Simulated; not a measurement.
A series of calculations on CH4BCl3

Part 1: Relaxation

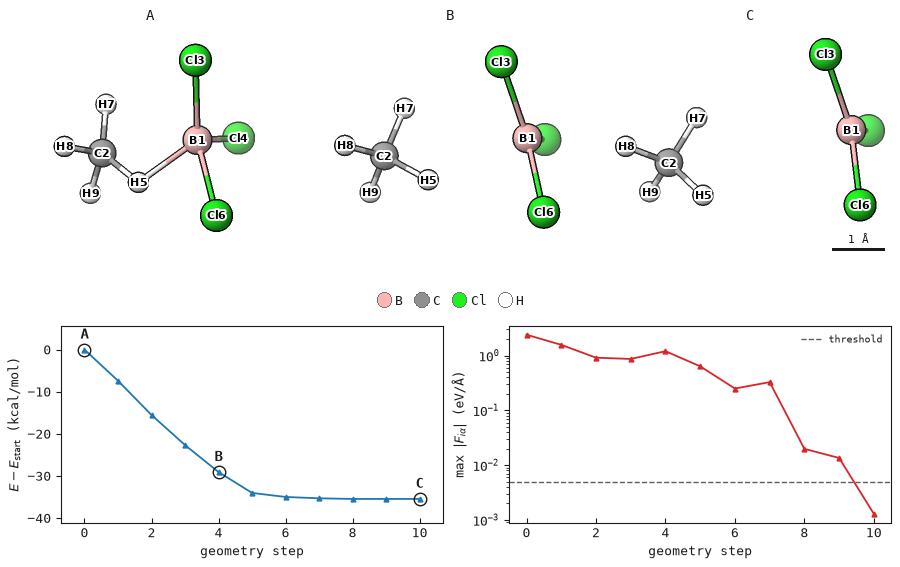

Frames of a relaxation of CH4BCl3 (started from a transition state, displaced along its imaginary mode), marked on the history of the run. A ball-and-stick model, seen from a free direction.

Level of theory: RKS PBE0-D4/def2-TZVP. Settings: force threshold 0.005 eV/Å; at most 200 steps.

Question: Describe the path.

Answer: Over 10 geometry steps the energy falls by 35.4 kcal/mol. The largest force component goes from 2.4 to 0.0013 eV/Å. The largest move after the best rigid fit is that of B1, 1.09 Å. Largest moves by element: B 1.09 Å, Cl 0.89 Å, H 0.83 Å, C 0.68 Å. Among the contacts that change: B1–C2 1.929 → 3.694 Å, B1–H5 1.417 → 3.159 Å, H5–Cl6 1.875 → 3.270 Å, B1–Cl6 1.813 → 1.738 Å. Bonds break, among them: B1–H5 (1.42 → 3.16 Å). Among the angles between lasting bonds that change: H5–C2–H7 132.8° → 109.9°, H5–C2–H9 96.1° → 109.3°, H5–C2–H8 96.9° → 109.3°. Cost: 27 s on 4 threads of Intel Xeon Platinum 8488C (shared host). From step 0 to 4: B1 moves most (0.61 Å), energy −29.1 kcal/mol. From step 4 to 10: H5 moves most (0.58 Å), energy −6.38 kcal/mol.

```json
{"step": "0", "E − E(0), kcal/mol": "0.00", "largest force component, eV/Å": "2.4049"}
{"step": "1", "E − E(0), kcal/mol": "-7.38", "largest force component, eV/Å": "1.5706"}
{"step": "2", "E − E(0), kcal/mol": "-15.52", "largest force component, eV/Å": "0.9157"}
{"step": "3", "E − E(0), kcal/mol": "-22.66", "largest force component, eV/Å": "0.8679"}
{"step": "4", "E − E(0), kcal/mol": "-29.06", "largest force component, eV/Å": "1.2038"}
{"step": "5", "E − E(0), kcal/mol": "-34.02", "largest force component, eV/Å": "0.6364"}
{"step": "6", "E − E(0), kcal/mol": "-34.97", "largest force component, eV/Å": "0.2503"}
{"step": "7", "E − E(0), kcal/mol": "-35.29", "largest force component, eV/Å": "0.3280"}
{"step": "8", "E − E(0), kcal/mol": "-35.44", "largest force component, eV/Å": "0.0199"}
{"step": "9", "E − E(0), kcal/mol": "-35.44", "largest force component, eV/Å": "0.0135"}
{"step": "10", "E − E(0), kcal/mol": "-35.44", "largest force component, eV/Å": "0.0013"}
```

Part 2: Relaxation

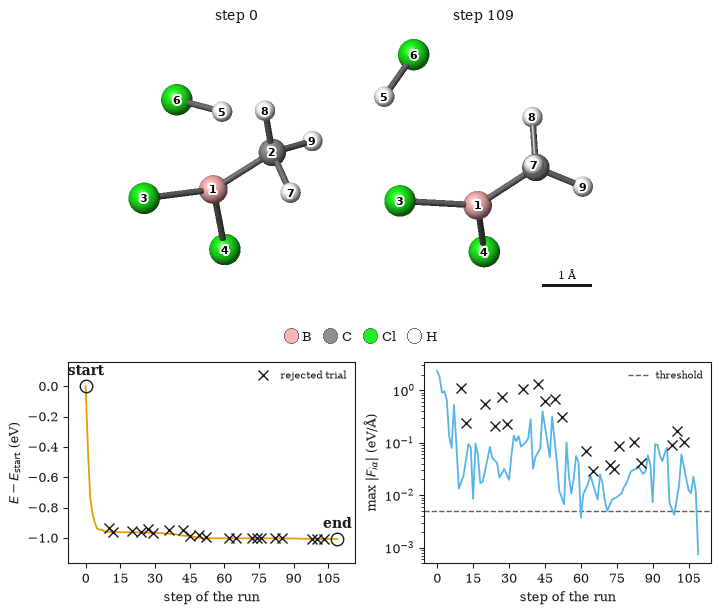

First and last geometry of a relaxation of CH4BCl3 (started from a transition state, displaced along its imaginary mode), with the history of the run. A ball-and-stick model, seen at a tilt.

These are results of RKS PBE0-D4/def2-TZVP, not measurements. (force threshold 0.005 eV/Å; at most 200 steps)

### Read the history and describe the run.

It converged. Over 88 accepted moves (109 points after the start) the energy falls by 1.007 eV. The largest force component goes from 2.3 to 0.00074 eV/Å. The line search rejected the trial steps at points 10, 12, 20, 24, 27, 29, 36, 42 and more of the run, counted from 0. The forces were under the threshold at step 60 (counted from 0), but the run went on from there. The largest move after the best rigid fit is that of H5, 1.77 Å. Largest moves by element: H 1.77 Å, Cl 0.95 Å, B 0.49 Å, C 0.49 Å. Near-neighbour distances that change, for instance: B1–H5 1.711 → 3.042 Å, B1–Cl6 2.408 → 3.684 Å, H5–Cl6 1.234 → 1.283 Å, B1–Cl4 1.789 → 1.745 Å. Bond angles that change, for instance: B1–C2–H7 95.3° → 112.3°, B1–C2–H8 119.2° → 107.2°, B1–C2–H9 119.2° → 112.9°.

```
step  E − E(0), eV  largest force component, eV/Å      note
   0        0.0000                         2.3414          
   1       -0.4222                         1.7903          
   2       -0.7414                         0.9018          
   3       -0.8382                         0.9571          
   4       -0.9046                         0.6563          
   5       -0.9394                         0.1319          
   6       -0.9455                         0.0798          
   7       -0.9462                         0.5260          
   8       -0.9570                         0.0946          
   9       -0.9595                         0.0133          
  10       -0.9331                         1.1166  rejected
  15       -0.9624                         0.0085          
  20       -0.9544                         0.5432  rejected
  26       -0.9650                         0.0215          
  31       -0.9672                         0.0573          
  36       -0.9505                         1.0414  rejected
  41       -0.9830                         0.0533          
  46       -0.9918                         0.1061          
  52       -0.9972                         0.3136  rejected
  57       -1.0024                         0.0203          
  62       -1.0026                         0.0695  rejected
  67       -1.0030                         0.0083          
  73       -1.0031                         0.0082          
  78       -1.0031                         0.0142          
  83       -1.0033                         0.0316          
  88       -1.0036                         0.0574          
  93       -1.0049                         0.0568          
  99       -1.0067                         0.0042          
 104       -1.0073                         0.0205          
 109       -1.0075                         0.0007
```

Part 3: Reaction

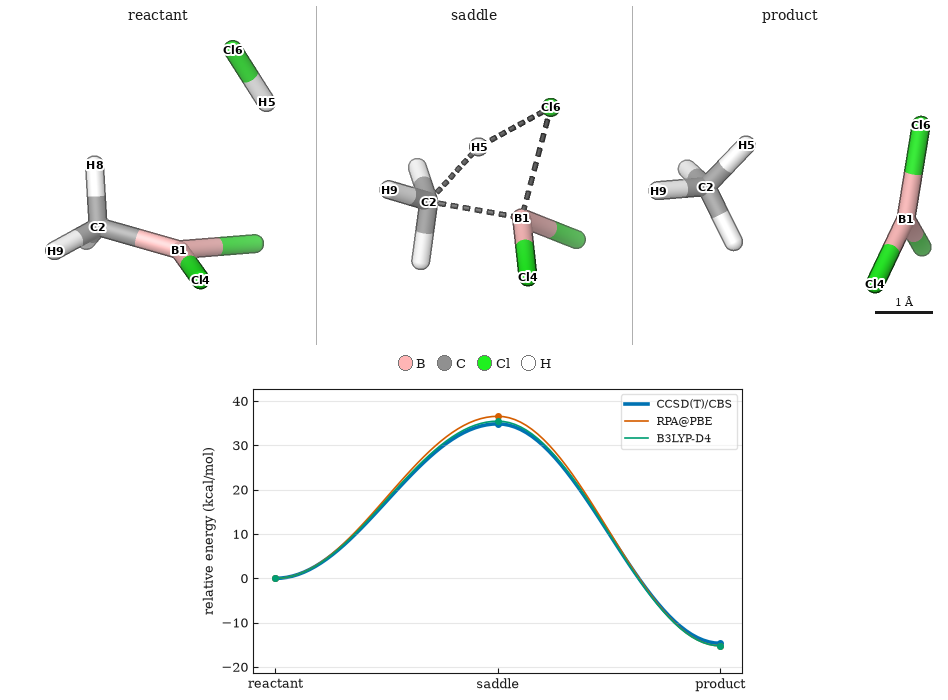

A reaction step of CH$_{4}$BCl$_{3}$, with its energy diagram. A stick model, seen at a tilt. Dashed sticks mark bonds that form or break.

Stationary points at PBE0-D4/def2-TZVP, single-point energies with CCSD(T)/CBS, RPA@PBE, B3LYP-D4 (def2-TZVPP where no basis is named). The energies are electronic, without zero-point or thermal terms, and both ends are the relaxed geometries reached downhill from the saddle, with any fragments still in contact. CCSD(T)/CBS stands for a frozen-core estimate: MP2 correlation extrapolated from def2-TZVPP and def2-QZVPP, CCSD(T) minus MP2 from the smaller set.

**Describe the step and its energetics.**

Counted by bonded pieces, the reactant holds CH₃BCl₂ + HCl and the product holds BCl₃ + CH₄. From the reactant over the saddle to the product, bonds form: B–Cl (3.68 → 2.11 → 1.74 Å), C–H (3.70 → 1.40 → 1.09 Å). Bonds break: B–C (1.55 → 1.72 → 3.69 Å), Cl–H (1.28 → 1.55 → 3.27 Å). The saddle has one imaginary mode, 973i cm⁻¹. The end the product keeps a soft imaginary mode of 48i cm⁻¹, so it isn't quite a minimum. With CCSD(T)/CBS the barrier is 34.9 kcal/mol from the reactant and 49.5 kcal/mol from the product, and the product lies 14.7 kcal/mol below the reactant.

```tsv
level	barrier from the reactant (kcal/mol)	barrier from the product (kcal/mol)	the product less the reactant (kcal/mol)
CCSD(T)/CBS	34.9	49.5	−14.7
RPA@PBE	36.6	51.8	−15.2
B3LYP-D4	35.5	50.7	−15.2
```

Against CCSD(T)/CBS, B3LYP-D4 comes closest on the barrier from the reactant (+0.6 kcal/mol) and RPA@PBE misses most (+1.7 kcal/mol).

Limits of the set-up: the start holds two separate molecules, 2.7 Å apart at their closest, whose relative position is a soft coordinate.

Part 4: Path

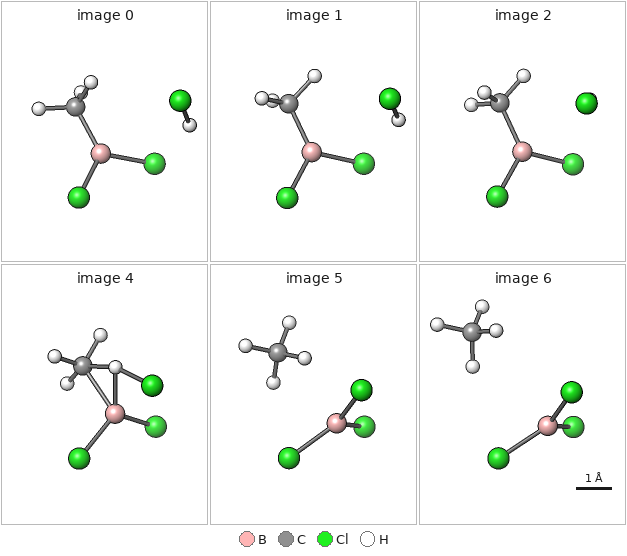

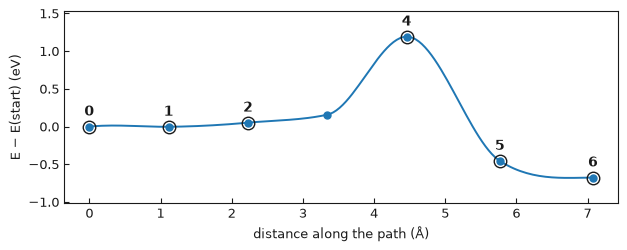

A nudged-elastic-band calculation for CH₄BCl₃, made up of CH3BCl2 and HCl. Images are numbered from 0 (start) to 6 (end). A ball-and-stick model, seen at a tilt.

Theory: RKS PBE0-D4/def2-SVP. Run with 5 movable images; climbing image.

Question: Read off the barrier and say what moves.

Answer: Breaking: B–C (1.55 → 3.69 Å), Cl–H (1.28 → 3.27 Å). Forming: B–Cl (3.68 → 1.74 Å), C–H (3.70 → 1.09 Å). The highest point, image 4, lies 1.19 eV above the start and 1.87 eV above the end; the end is at −0.68 eV relative to the start. The band converged in 32 iterations. The largest component of the band force went from 4.3 to 0.045 eV/Å. The climbing image converged on the top of the path. The largest force component is 0.27 eV/Å at the start and 0.26 eV/Å at the end; unless such forces sit on atoms held in place, that end is no minimum, and the barrier measured from it can be far off.

Limits of the set-up: the start holds two separate molecules, 2.7 Å apart at their closest, whose relative position is a soft coordinate.
